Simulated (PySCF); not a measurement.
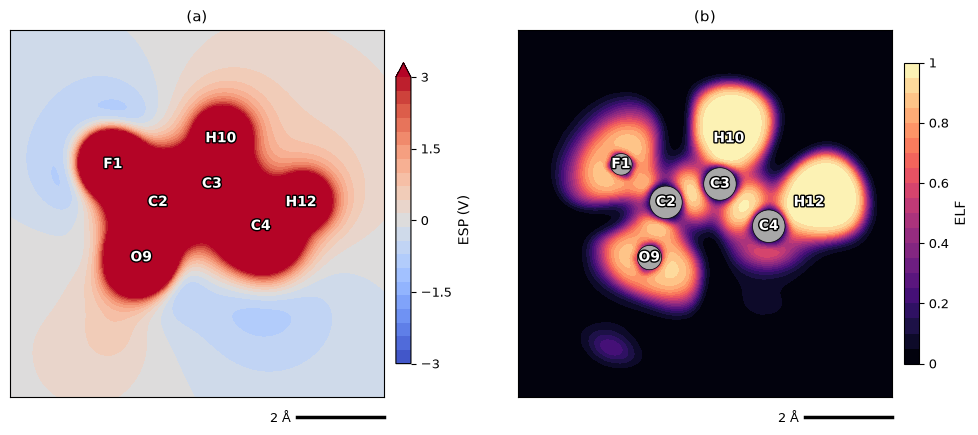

C₆H₇FO₂. (a) molecular electrostatic potential; (b) electron localisation function on the plane of atoms F1, C2 and O9. Grey discs cover the atomic cores in the ELF map.

Geometry: GFN2-xTB.

Computed with B3LYP/pcSseg-1, SCF density, gas phase, non-relativistic in PySCF 2.14.0.

```xyz
16

F    -1.2437    1.8087   -1.5048
C    -0.9938    1.0271   -0.4220
C    -1.6347   -0.1163   -0.2482
C    -1.3090   -0.9973    0.9173
O     0.0496   -1.4186    1.0524
C     1.0115   -1.2470    0.1056
C     1.5802   -0.1454   -0.3755
C     1.2688    1.2981   -0.1003
O    -0.0524    1.5169    0.3897
H    -2.4050   -0.4180   -0.9361
H    -1.5547   -0.4837    1.8554
H    -1.9106   -1.9125    0.8542
H     1.4341   -2.2038   -0.1958
H     2.4061   -0.2829   -1.0577
H     1.4250    1.8871   -1.0152
H     1.9286    1.6877    0.6813
```

Interpret the plot.

Answer. Atoms in the plane: F, C, O and H. C–C (1.32 Å): the ELF peaks at about 0.95 between the atoms (a multiple bond). C–O (1.34 Å): the ELF peaks at about 0.90 between the atoms, as expected for a shared but strongly polarised pair. C–F (1.36 Å): the ELF peaks at about 0.85 between the atoms: a polar covalent bond. C–H (1.08 Å): the ELF climbs to about 1 towards the hydrogen, as it does in any bond to H (a covalent bond by its length). C–C (1.50 Å): the ELF peaks at about 0.95 between the atoms; a shared electron pair. The ELF also peaks beside O9 and F1, away from the bonds: lone-pair regions. Outside the dense part of the molecule the potential is most negative (−0.8 V) near O5, which lies off the plane.

Timing: the B3LYP/pcSseg-1 NMR shielding run behind this (16 atoms in its input) needed 31 s (wall time) on one thread of Arm Neoverse V1, with a peak memory of 0.78 GiB. The host was shared, so the time is rough.
